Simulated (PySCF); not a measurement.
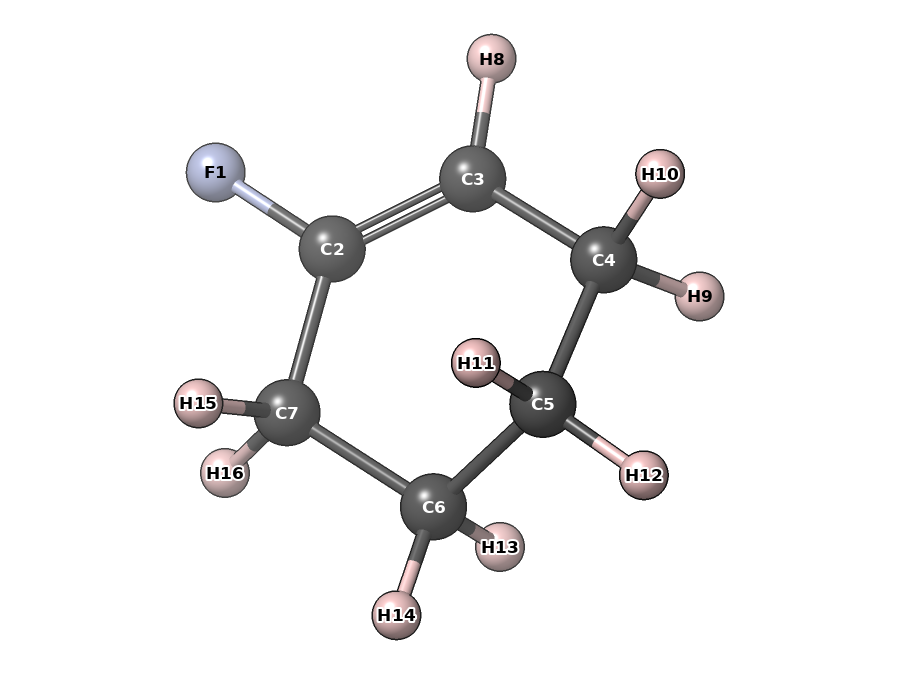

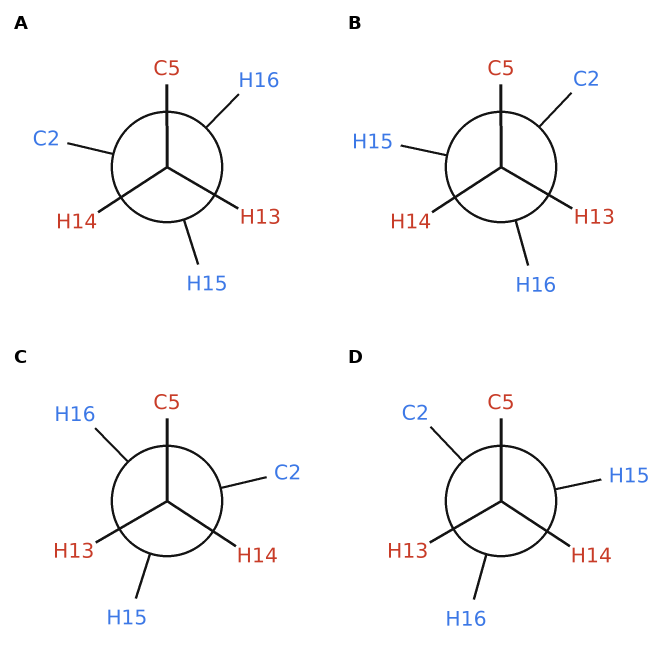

Depth is shown by fading: the farther an atom, the more it takes the colour of the background. Bonds that would overlap in a projection are set slightly apart. The computed structure is the end point of a PBE0-D3(BJ)/def2-SVP optimisation. No frequency run is at hand to confirm it as a minimum.

Which Newman projection shows the view along C6–C7, with C6 in front?

B. The torsion angle C5–C6–C7–C2 is 44°, synclinal (gauche).

The PBE0-D3(BJ)/def2-SVP geometry optimisation behind this (16 atoms in its input) took 35 s of wall time on one thread (processor not recorded).
